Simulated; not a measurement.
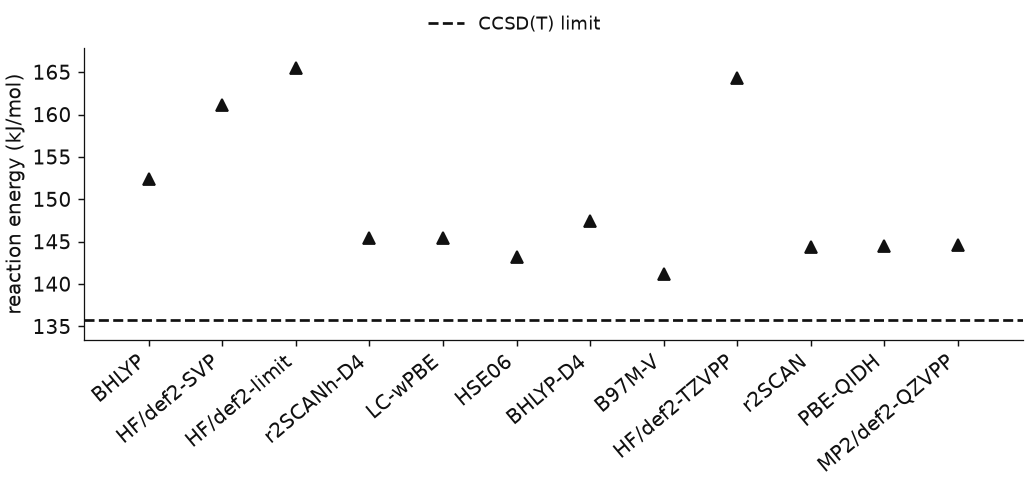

Electronic reaction energy of GaH₂I ([GaH2][I]) + C₃H₉AlO (CO[CH2][AlH][CH3]) → C₂H₈AlGaO (CO[CH2][AlH][GaH2]) + CH₃I (CI) (SMILES in brackets) at several levels (functionals in def2-TZVPP unless a basis is named), isolated molecules at PBE0-D4 triple-zeta geometries, minima by their frequencies, no zero-point or thermal terms. The line is frozen-core CCSD(T) at the basis limit (MP2 extrapolated from triple and quadruple zeta, plus CCSD(T) less MP2 in a smaller set). PBE-QIDH holds a correlation term that converges slowly with the basis, so part of the distance to the limit is basis error. No dispersion term is added to BHLYP, LC-wPBE, HSE06, r2SCAN and PBE-QIDH. The distance of HF/def2-SVP and MP2/def2-QZVPP to the limit includes basis error. Core potentials past Kr.

> Which level comes closest to the line (CCSD(T) limit), and which misses most?

Closest B97M-V (141.2 kJ/mol), against 135.8 kJ/mol; farthest HF/def2-limit (165.4 kJ/mol).

> What do zero-point energy and temperature add?

Zero-point change 4.6 kJ/mol; at 298.15 K and 1 bar the CCSD(T) limit plus thermal terms gives an enthalpy of reaction of 139.3 and a free energy of 145.7 kJ/mol (harmonic PBE0-D4 modes, ideal gas).

Note: no scalar relativity up to krypton; outer-core shells are correlated without core-valence functions, which makes the correlated values less sure; spin-orbit coupling is left out, and with I it can shift these values; one conformer of each flexible molecule.
